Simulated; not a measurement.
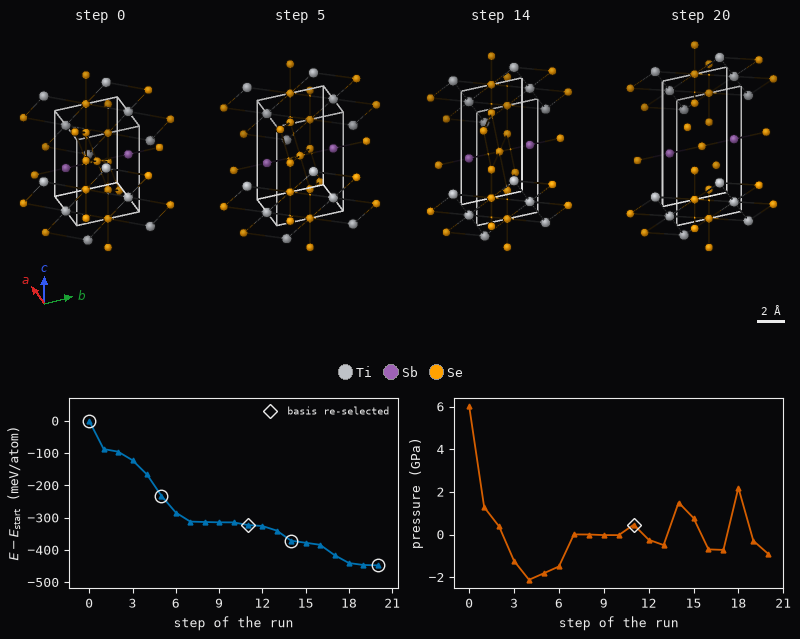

Frames of a relaxation of a crystal of TiSbSe4 (a generated structure, set up in Pmmm) (coarse preliminary run), marked on the history of the run. Style: ball-and-stick. Shown: the cell of the calculation, from a free direction.

Theory: DFT PBE, scalar-relativistic, plane waves, PAW. Set-up: plane-wave cutoff 420 eV; k-point mesh 4 × 4 × 2; occupations gaussian; smearing width 0.1 eV; collinear spin; cell and atoms relaxed; force threshold 0.04 eV/Å; at most 70 steps.

Q: Describe the path.

A: The run was cut off at its time limit before the relaxation converged, so the last structure is only a point on the way. After 19 accepted moves (20 points after the start) the energy has fallen by 448 meV per atom. Largest force component: 1.9 eV/Å at the start, 0.029 eV/Å at the end. Pressure: 6.00 GPa at the start and −0.91 GPa at the end. At 1 point the geometry stayed and the basis and grid were re-selected for the new cell (energy shift of 8.4 meV per atom at most each time). The largest moves relative to the cell, 1.17 Å, are those of Se atoms. Sb and Ti stay in place. The drawn cell changes as follows: a 4.399 → 2.861 Å (−35.0 %), b 5.085 → 5.240 Å (+3.1 %), c 7.674 → 11.231 Å (+46.4 %); the volume changes by −1.9 %. Among the contacts that change: Se–Se 2.519 → 6.020 Å, Se–Se 4.399 → 2.861 Å, Sb–Sb 4.399 → 2.861 Å, Ti–Ti 4.399 → 2.861 Å. Near contacts open, among them: Se–Se (2.53 → 3.33 Å). Bond angles that change, for instance: Se–Ti–Se 98.3° → 122.7°, Ti–Se–Ti 81.7° → 57.3°, Se–Ti–Se 81.7° → 57.3°. The space group stays Pmmm (No. 47). Energy changes below include the shifts from bases selected anew. From step 0 to 5: Se atoms move most (0.36 Å), volume +10.0 %, energy −232 meV per atom. From step 5 to 14: Se atoms move most (0.45 Å), volume −15.9 %, energy −139 meV per atom. From step 14 to 20: Se atoms move most (0.21 Å), volume +6.1 %, energy −76.2 meV per atom.

The PBE cell relaxation behind this (6 atoms in its input) was stopped at its time limit after 36 min of wall time on one thread of AMD EPYC (Zen 3), with a peak memory of 1.1 GiB. The command was `dft run input.yaml --threads 1 --pin off --max-ram 2560MiB --backend cpu --events-out ev --progress --plain --runs-dir out`. The host was shared with other jobs. The program was a development build.
